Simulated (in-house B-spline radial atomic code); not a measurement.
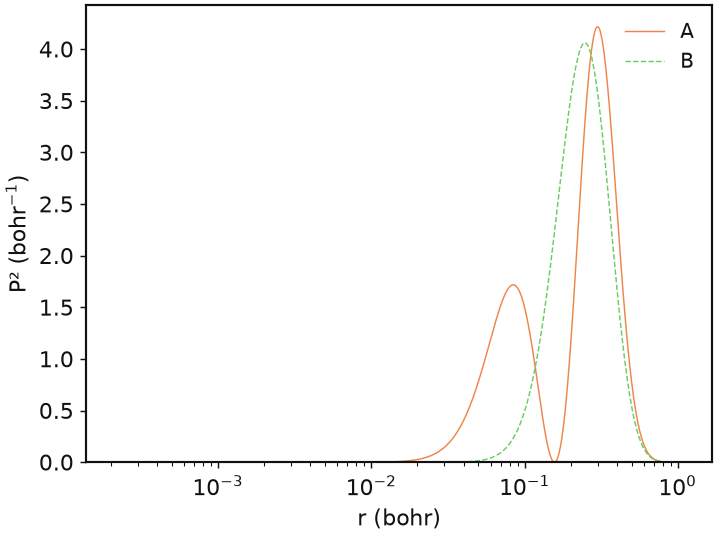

Pu⁴⁷⁺ (Z = 94, 47 electrons); electrons: [Kr] 4d10 4f1 (high spin). Method: scalar-relativistic (spin-free one-electron X2C) TPSSh, spin-polarised, spherical density, exact exchange averaged over the configuration, Fermi nucleus, basis-set limit; computed with an in-house B-spline radial code. Radial functions and radii carry no picture-change correction.

```
Z = 94
electrons = 47.0
configuration = [Kr] 4d10 4f1
hamiltonian = x2c
method = tpssh
spin_polarised = True
nucleus = fermi
rms_radius = 5.8948
mass_number = 244
atomic_mass = 244.064204401
speed_of_light = 137.035999084
exact_exchange = averaged over the configuration
```

The run was one of a batch (task.json lists them), launched with:
```bash
python run_scf.py task.json out
```

The plot shows the radial probability densities P² of 4f up and 4d up.

Which curve belongs to which orbital?

A is 4d up; B is 4f up. 4f up: outer maximum at 0.247 bohr, ⟨r⟩ = 0.287 bohr, 0 nodes, eigenvalue −2355 eV; 4d up: outer maximum at 0.299 bohr, ⟨r⟩ = 0.310 bohr, 1 node, eigenvalue −2694 eV.

Timing: the calculation behind this took 0.9 s (wall time) on one thread (processor not recorded).
